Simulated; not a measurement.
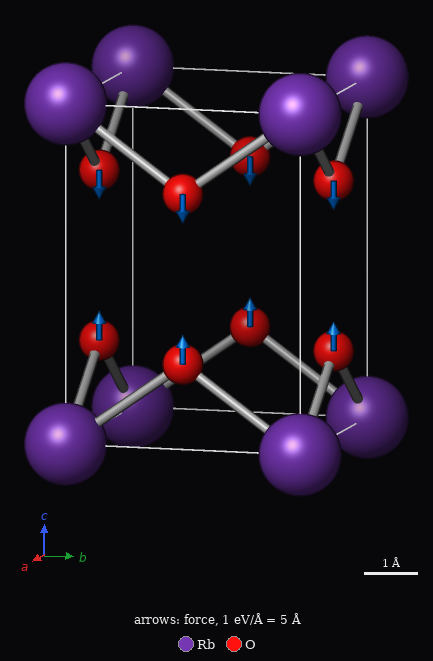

Starting geometry of solid RbO$_{4}$ (a generated structure, set up in P4/mmm) with the computed forces as blue arrows. Style: ball-and-stick. Shown: the cell of the calculation, slightly off an axis.

Computed with DFT PBE, scalar-relativistic, plane waves, PAW. Set-up: plane-wave cutoff 420 eV; k-point mesh 8 × 8 × 6; occupations gaussian; smearing width 0.1 eV; collinear spin; cell and atoms relaxed; force threshold 0.01 eV/Å; at most 80 steps.

Q: Is this structure relaxed? If not, where do the atoms go?

A: It isn't relaxed: the largest force vector, on O atoms, is 0.12 eV/Å. The atoms end up moving mostly along the starting forces (cosine between the two patterns 1.00). The largest moves relative to the cell, 0.56 Å, are those of O atoms. Rb stays in place. The volume changes by −18.2 %, with a = b 4.626 → 4.885 Å (+5.6 %), c 6.542 → 4.797 Å (−26.7 %). Among the contacts that change: O–O 3.271 → 1.273 Å, O–Rb 2.833 → 3.012 Å. New near contacts form: O–O (3.27 → 1.27 Å). The space group stays P4/mmm (No. 123). After 16 accepted moves (21 points after the start) the energy has fallen by 10.097 eV per cell of the calculation. Largest force component: 0.12 eV/Å at the start, under 0.0001 eV/Å at the end. Pressure: −0.52 GPa at the start and 0.02 GPa at the end. The line search rejected the trial step at point 6 of the run, counted from 0. At 4 points the geometry stayed and the basis and grid were re-selected for the new cell (energy shift of 7.2 meV per cell of the calculation at most each time). The run took 8 min on 1 thread of Arm Neoverse V2, with other jobs on the host, peak memory 0.6 GiB.
